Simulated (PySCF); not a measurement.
## Run report: ZnNH₂Br, property calculation

- system: ZnNH₂Br
- method: wB97X-V/6-31G*, RKS (PySCF 2.14.0)

The geometry comes from this level: PBE0-D4/def2-TZVP.

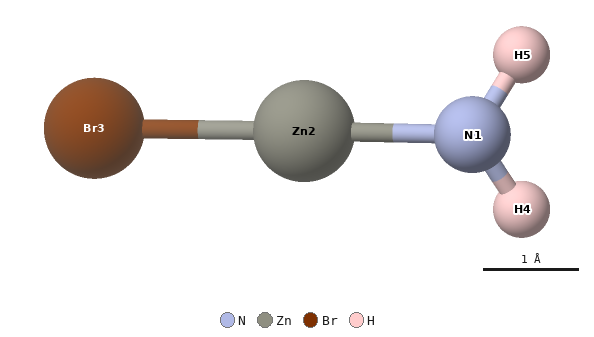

**Figure 1.** The input geometry (ball-and-stick view, seen on its broad side; atoms are numbered from 1 in the order of the input). Sticks mark near contacts. Bond lengths as drawn: Br–Zn 2.23 Å, H–N 1.01 Å and N–Zn 1.82 Å.

### Key numbers

```tsv
quantity	value
outcome	converged
total energy	−4408.509008 hartree
basis functions	84
HOMO	−9.50 eV
LUMO	1.12 eV
dipole moment	2.70 D
hardware	1 thread of Arm Neoverse V2, 24 GiB of memory available, shared host
wall time	38 s
peak memory	0.43 GiB
```

### Input file (job.py)
```python
import numpy
from pyscf import gto, scf, dft, lo

mol = gto.M(
    atom='start.xyz',
    charge=0,
    verbose=3,
    basis='6-31g*',
    max_memory=1860,
)

mf = dft.RKS(mol)
mf.xc = 'wb97x-v'
mf.conv_tol = 1e-05
mf.nlcgrids.level = 1
mf.grids.level = 4
mf.kernel()

e_tot = mf.e_tot
print('E(%s) = %.9f' % ('WB97X-V', e_tot))
mf.analyze()
quad = mf.quad_moment()
occ = mf.mo_coeff[:, mf.mo_occ > 0]
iaos = lo.vec_lowdin(lo.iao.iao(mol, occ), mf.get_ovlp())
c = iaos.T @ mf.get_ovlp() @ occ
pop_iao, q_iao = scf.hf.mulliken_pop(lo.iao.reference_mol(mol), (c * mf.mo_occ[mf.mo_occ > 0]) @ c.T, numpy.eye(c.shape[0]), verbose=0)
print('IAO charges', numpy.round(q_iao, 4))
```

### File start.xyz
```
5
BrH2NZn
N     -0.462700     0.756700    -0.440200
Zn     0.584500    -0.546700     0.267700
Br     2.013800    -2.059600     1.070700
H     -1.104000     0.461700    -1.164200
H     -0.981800     1.314200     0.224600
```

Launched with:
```bash
OMP_NUM_THREADS=1 python job.py
```

### What the program printed
```
converged SCF energy = -4408.50900849572
E(WB97X-V) = -4408.509008496
**** MO energy ****
MO #1   energy= -482.584534867078  occ= 2
MO #2   energy= -347.139668968506  occ= 2
MO #3   energy= -62.507898662584   occ= 2
MO #4   energy= -56.3155775354833  occ= 2
MO #5   energy= -56.3139054711386  occ= 2
MO #6   energy= -56.3138360710768  occ= 2
MO #7   energy= -42.3033476083004  occ= 2
MO #8   energy= -37.2790812298387  occ= 2
MO #9   energy= -37.2785071316471  occ= 2
MO #10  energy= -37.2782111430652  occ= 2
MO #11  energy= -14.398900216485   occ= 2
MO #12  energy= -8.78417426533011  occ= 2
MO #13  energy= -6.6105552564812   occ= 2
MO #14  energy= -6.60378302584924  occ= 2
MO #15  energy= -6.60354242517014  occ= 2
MO #16  energy= -4.95086113571378  occ= 2
MO #17  energy= -3.34356509043772  occ= 2
MO #18  energy= -3.34190895875479  occ= 2
MO #19  energy= -3.34135514543764  occ= 2
MO #20  energy= -2.71278744646366  occ= 2
MO #21  energy= -2.71080592128232  occ= 2
MO #22  energy= -2.71061209087061  occ= 2
MO #23  energy= -2.705351851615    occ= 2
MO #24  energy= -2.70534188342247  occ= 2
MO #25  energy= -0.953333632695335 occ= 2
MO #26  energy= -0.878070947502597 occ= 2
MO #27  energy= -0.623200042705052 occ= 2
MO #28  energy= -0.620208990992093 occ= 2
MO #29  energy= -0.606822829465449 occ= 2
MO #30  energy= -0.600720581430743 occ= 2
MO #31  energy= -0.600670533833335 occ= 2
MO #32  energy= -0.561874818007995 occ= 2
MO #33  energy= -0.475221185720091 occ= 2
MO #34  energy= -0.437986524951778 occ= 2
MO #35  energy= -0.390656225734597 occ= 2
MO #36  energy= -0.387989992842907 occ= 2
MO #37  energy= -0.348942665898214 occ= 2
MO #38  energy= 0.041212823907359  occ= 0
MO #39  energy= 0.0589846277826114 occ= 0
MO #40  energy= 0.0777074784403604 occ= 0
MO #41  energy= 0.132297534214525  occ= 0
MO #42  energy= 0.205344098098448  occ= 0
MO #43  energy= 0.220289696688305  occ= 0
MO #44  energy= 0.249722108757794  occ= 0
MO #45  energy= 0.293335622407399  occ= 0
MO #46  energy= 0.304960228837928  occ= 0
MO #47  energy= 0.395003646245311  occ= 0
MO #48  energy= 0.467689323952984  occ= 0
MO #49  energy= 0.470162414730167  occ= 0
MO #50  energy= 0.535940611888865  occ= 0
MO #51  energy= 0.568715004830867  occ= 0
MO #52  energy= 0.712504506239084  occ= 0
MO #53  energy= 0.723309296913826  occ= 0
MO #54  energy= 0.723429233251139  occ= 0
MO #55  energy= 0.723432690436348  occ= 0
MO #56  energy= 0.890137920753485  occ= 0
MO #57  energy= 0.895655618003115  occ= 0
MO #58  energy= 0.932245321357096  occ= 0
MO #59  energy= 1.00495824708907   occ= 0
MO #60  energy= 1.04603155780392   occ= 0
MO #61  energy= 1.12673805769849   occ= 0
MO #62  energy= 1.45299177470199   occ= 0
MO #63  energy= 1.70467512534768   occ= 0
MO #64  energy= 1.73424554729119   occ= 0
MO #65  energy= 1.86507629393286   occ= 0
MO #66  energy= 2.14259959933677   occ= 0
MO #67  energy= 2.15406571765013   occ= 0
MO #68  energy= 2.20537178257392   occ= 0
MO #69  energy= 2.2733513669941    occ= 0
MO #70  energy= 2.28084458716201   occ= 0
MO #71  energy= 2.37412378314049   occ= 0
MO #72  energy= 2.42906874134605   occ= 0
MO #73  energy= 2.42914815235372   occ= 0
MO #74  energy= 2.45614949888337   occ= 0
MO #75  energy= 2.50419089196068   occ= 0
MO #76  energy= 2.54764238178941   occ= 0
MO #77  energy= 2.67972130022837   occ= 0
MO #78  energy= 2.71905209970727   occ= 0
MO #79  energy= 3.17056976349911   occ= 0
MO #80  energy= 4.86819990982319   occ= 0
MO #81  energy= 4.86820096516128   occ= 0
MO #82  energy= 4.89951966171517   occ= 0
MO #83  energy= 4.89971442610586   occ= 0
MO #84  energy= 5.11187568767756   occ= 0
 ** Mulliken atomic charges  **
charge of    0N =     -0.95195
charge of    1Zn =      1.19491
charge of    2Br =     -0.65284
charge of    3H =      0.20493
charge of    4H =      0.20495
Dipole moment(X, Y, Z, Debye): -2.45638,  1.03186, -0.41759
Traceless quadrupole moment (Debye*A):

IAO charges [-1.1291  1.3346 -0.6916  0.243   0.2431]
```

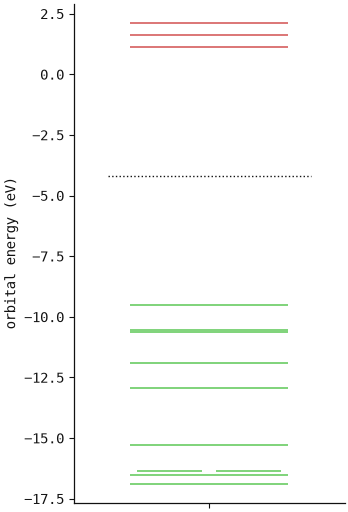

**Figure 2.** Orbital energies near the frontier; the dotted line parts filled from empty levels, and levels within 0.02 eV of each other stand side by side. Highest filled −9.50 eV, lowest empty 1.12 eV, 10.62 eV apart.
